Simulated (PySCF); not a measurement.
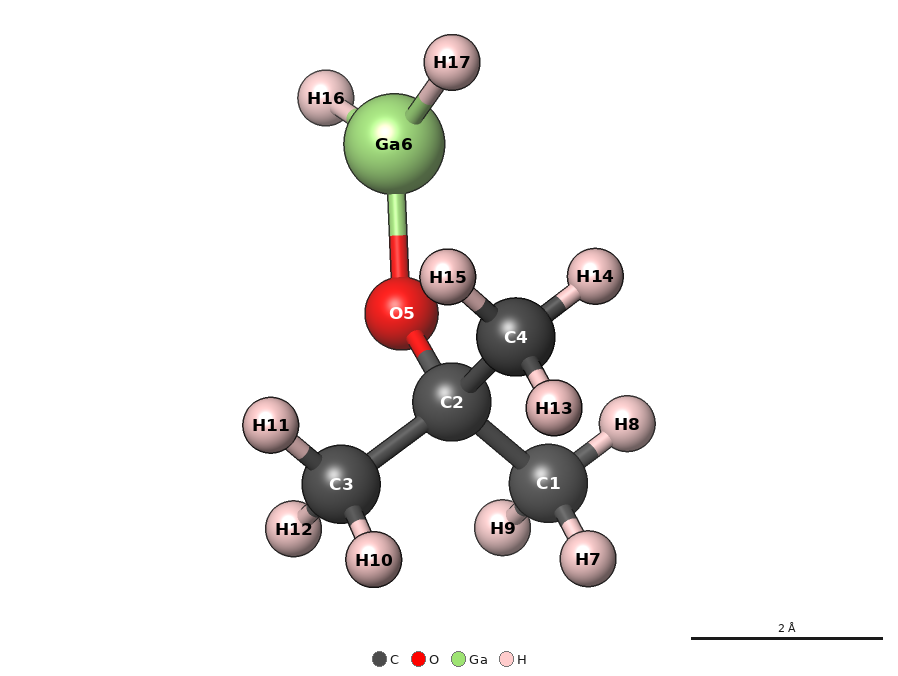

Atoms carry their numbers in the input. The geometry was computed by an optimisation with PBE0-D3(BJ)/def2-SVP. No frequency run is at hand to confirm it as a minimum.

Estimate the angles C1–C2–C3, C1–C2–C4, C1–C2–O5, C2–C1–H7, C2–C1–H9, C2–C3–H10, C2–C3–H11, C2–C3–H12, C2–C4–H13, C2–C4–H15, C4–C2–O5, O5–Ga6–H16.

```json
{"angle": "C1–C2–C3", "degrees": "110.2"}
{"angle": "C1–C2–C4", "degrees": "110.1"}
{"angle": "C1–C2–O5", "degrees": "107.0"}
{"angle": "C2–C1–H7", "degrees": "111.5"}
{"angle": "C2–C1–H9", "degrees": "109.9"}
{"angle": "C2–C3–H10", "degrees": "111.5"}
{"angle": "C2–C3–H11", "degrees": "110.2"}
{"angle": "C2–C3–H12", "degrees": "109.9"}
{"angle": "C2–C4–H13", "degrees": "110.8"}
{"angle": "C2–C4–H15", "degrees": "111.1"}
{"angle": "C4–C2–O5", "degrees": "112.2"}
{"angle": "O5–Ga6–H16", "degrees": "111.0"}
```

Timing: the PBE0-D3(BJ)/def2-SVP geometry optimisation behind this (17 atoms in its input) took 82 s of wall time on one thread (processor not recorded).
